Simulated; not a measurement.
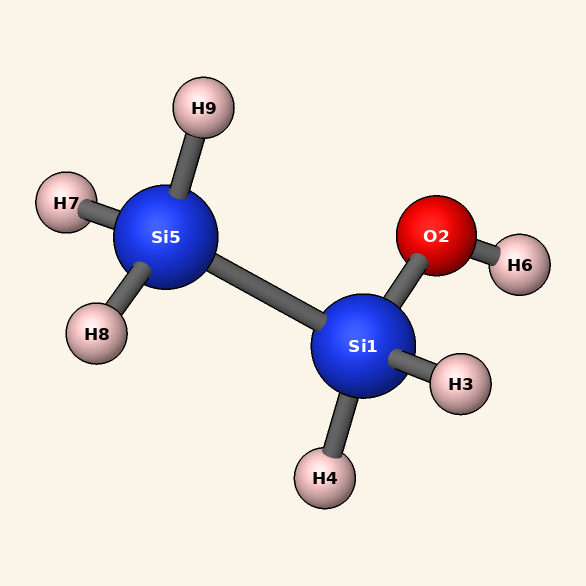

The questions are on Mulliken charges. Computed geometry: PBE0-D4/def2-TZVP optimisation. Properties computed with RKS PBE0-D4/def2-TZVP.

Q: Which atom carries the highest charge (most positive or least negative)?

A: H6 (0.32 e).

Q: And the lowest?

A: O2 (−0.52 e).

List the Mulliken charges.

```tsv
atom	value (e)
Si1	0.31
O2	−0.52
H3	−0.04
H4	−0.04
Si5	0.02
H6	0.32
H7	−0.01
H8	−0.01
H9	−0.01
```

Mulliken values depend strongly on the basis set and can even reverse the polarity of a bond.

Run time: the PBE0-D4/def2-TZVP vibrational analysis behind this (9 atoms in its input) needed 52 s of wall time on 4 threads of Arm Neoverse V1. The host was shared, so the time is rough. The program was a development build.
